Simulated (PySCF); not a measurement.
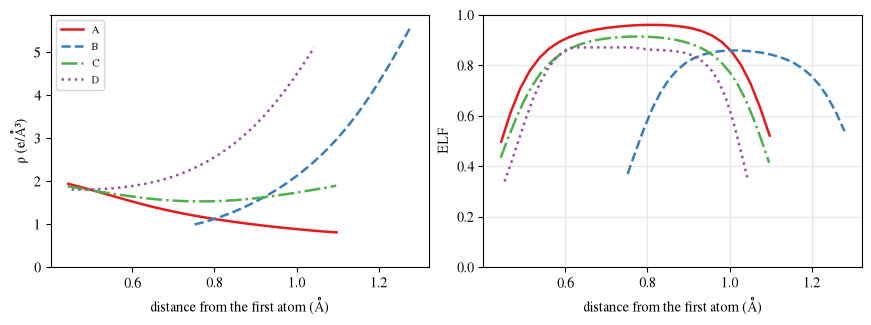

*C3H10OSi2. Total electron density and ELF along straight lines between neighbouring atoms. The curves leave out the atomic cores.*

Geometry: GFN2-xTB.

Computed with PySCF 2.14.0, PBE0/pcSseg-1, SCF density, gas phase, non-relativistic.

```xyz
16

C     2.9361    0.5981   -0.2949
O     1.5598    0.4245   -0.3913
Si    0.6410   -0.5743    0.5029
C    -1.0695   -0.2480   -0.1739
C    -2.2494   -0.9078    0.5614
Si   -2.2974    0.9677    0.5927
H     3.2282    1.4003   -0.9739
H     3.2268    0.8655    0.7241
H     3.4634   -0.3179   -0.5742
H     0.7559   -0.2459    1.9321
H     1.0777   -1.9712    0.3441
H    -1.1310   -0.3386   -1.2531
H    -1.9900   -1.4568    1.4558
H    -2.9378   -1.4688   -0.0561
H    -3.2481    1.6279   -0.2880
H    -1.9732    1.6542    1.8304
```

Which curve belongs to which contact (C–C, C–O, C–Si and Si–O)? The first atom named is at distance zero.

Curve A: C–Si (1.87 Å): ρ is about 0.95 e/Å³ halfway; the ELF peaks at about 0.95 between the atoms; a shared electron pair. Curve B: Si–O (1.63 Å): the density is about 1.2 e/Å³ at the midpoint; the ELF peaks at about 0.85 between the atoms, as expected for a polar covalent bond. Curve C: C–C (1.54 Å): the density is about 1.5 e/Å³ at the midpoint; the ELF peaks at about 0.90 between the atoms; a covalent bond. Curve D: C–O (1.39 Å): ρ is about 2.1 e/Å³ halfway, with its minimum of 1.8 e/Å³ about 0.5 Å from C; the ELF peaks at about 0.85 between the atoms, as expected for a polar covalent bond.

The PBE0/pcSseg-1 NMR shielding run behind this (16 atoms in its input) took 82 s of wall time on one thread of Intel Xeon at 2.5 GHz, with a peak memory of 0.74 GiB. The host was shared with other jobs.
